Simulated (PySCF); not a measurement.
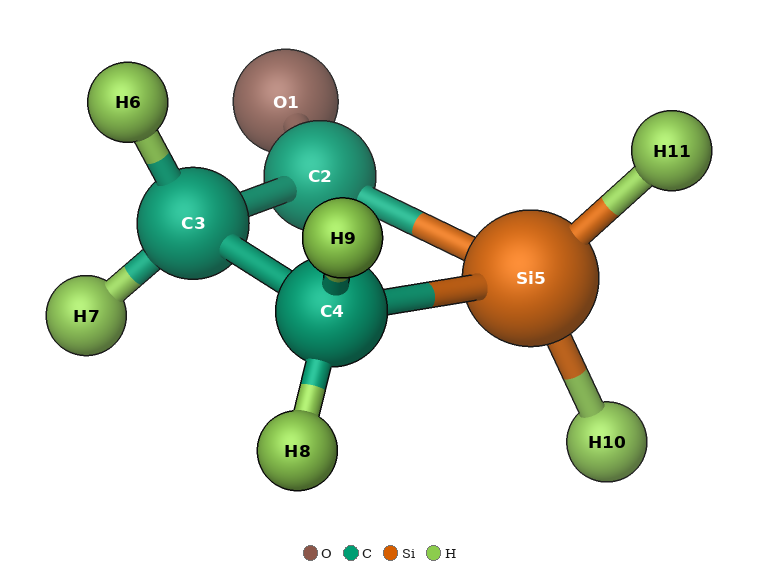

The geometry was computed by an optimisation with GFN2-xTB. No frequency run is at hand to confirm it as a minimum. Method: B3LYP/pcJ-1 indirect spin-spin coupling, non-relativistic, gas phase (PySCF 2.14.0). Isotopes: 13C, 1H, 17O, 29Si.

Give the spin–spin coupling constants of these pairs, with the number of bonds between them: Si5/H10, C3/Si5, Si5/H9, Si5/H8, Si5/H7.

```tsv
pair	bonds apart	J (Hz)
Si5, H10	1	−214.5
C3, Si5	2	−24.6
Si5, H9	2	3.9
Si5, H8	2	3.7
Si5, H7	3	−6.3
```

The geometry is semi-empirical. Around Si such bond lengths and angles can be off by a tenth of an ångström or more and by several degrees, and values that hang on the shape move with them.

Cost: the B3LYP/pcJ-1 indirect spin-spin coupling run behind this (11 atoms in its input) took 40 s (wall time) on one thread of Arm Neoverse N1, with a peak memory of 0.8 GiB. The host was shared, so the time is rough.
